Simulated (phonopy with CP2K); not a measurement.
# Vibrational modes of ZnH₂

ZnH₂ in the trigonal space group P3̄m1. The arrows show how the atoms move in three of the vibrations at the zone centre; half a period later all arrows turn round. Modes computed with LDA in CP2K and phonopy from the forces in 1 × 1 × 1 supercells with displaced atoms (9 × 9 × 6 k-points for the unit cell).

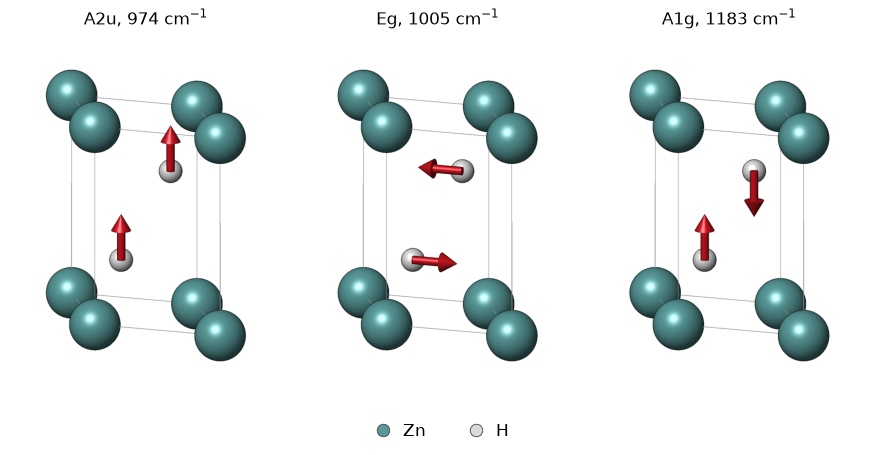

- The A2u mode at 974 cm⁻¹: H has 97 % of the kinetic energy.
- The Eg mode at 1005 cm⁻¹ is twofold, so the motion can also point elsewhere; in it the Zn atom stays at rest and the H atoms move.
- The A1g mode at 1183 cm⁻¹: the Zn atom stays at rest and the H atoms move.

The structure was drawn up for calculations; no measured crystal of this kind stands behind it.

Cost of the run (CP2K, forces on displaced supercells, LDA, ZnH2, 3 atoms, k-mesh 9×9×6, basis DZVP-MOLOPT-SR-GTH, supercell 1×1×1): 98 s of wall time on 4 threads of AMD EPYC 9B45 (Zen 5), shared host.
